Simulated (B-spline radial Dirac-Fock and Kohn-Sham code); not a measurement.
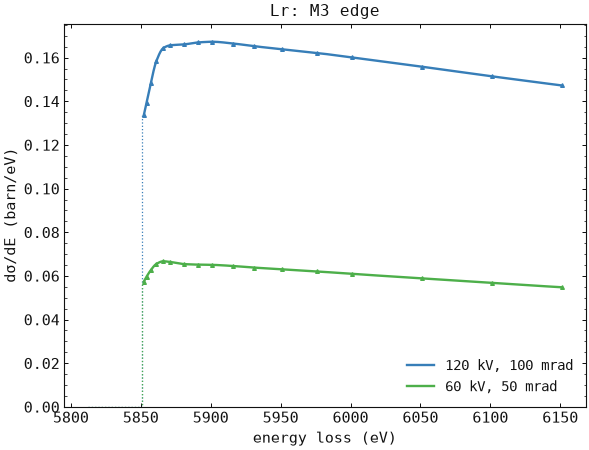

Energy-differential cross section of an inner-shell edge in electron energy loss, for the beam voltage and collection angle in the key. It refers to atomic Lr, M3 (3p3/2) edge at 5851.1 eV (a computed orbital energy). Method: the first Born approximation on oscillator strengths in a Dirac–Hartree–Slater potential with a Latter tail, continuum alone (no white lines or fine structure) (computed with a B-spline radial code).

What can be read from it?

The spectrum shows a delayed maximum about 50 eV above the edge: 0.13 b/eV just above threshold, 0.17 b/eV at most and 0.15 b/eV 300 eV higher, for 120 kV, 100 mrad. Integrated over the first 100 eV that is 16.4 b. For 60 kV, 50 mrad the peak is 0.067 b/eV.
